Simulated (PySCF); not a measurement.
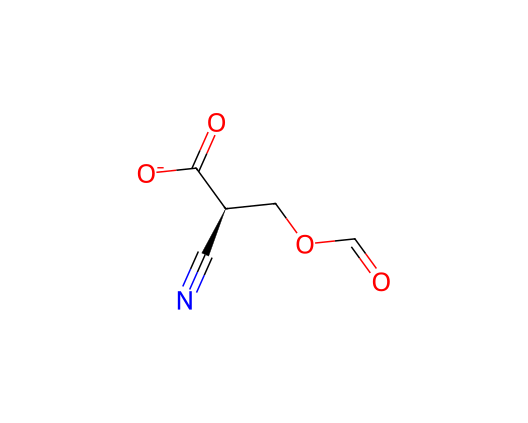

Charge −1, singlet. The computed structure is the end point of a GFN2-xTB optimisation. No frequency run is at hand to confirm it as a minimum. Properties computed with ωB97X-D/def2-SVPD, gas phase (PySCF 2.14.0).

> Give the mean static polarisability at this level.

85.1 bohr³.

> Give the HOMO energy (Kohn–Sham orbital) at this level.

−4.55 eV.

Run time: the TDDFT wB97X-D/def2-SVPD run behind this (14 atoms in its input) took 80 s (wall time) on one thread of Arm Neoverse V2, with a peak memory of 1.1 GiB. The host was shared with other jobs, which can slow a run.
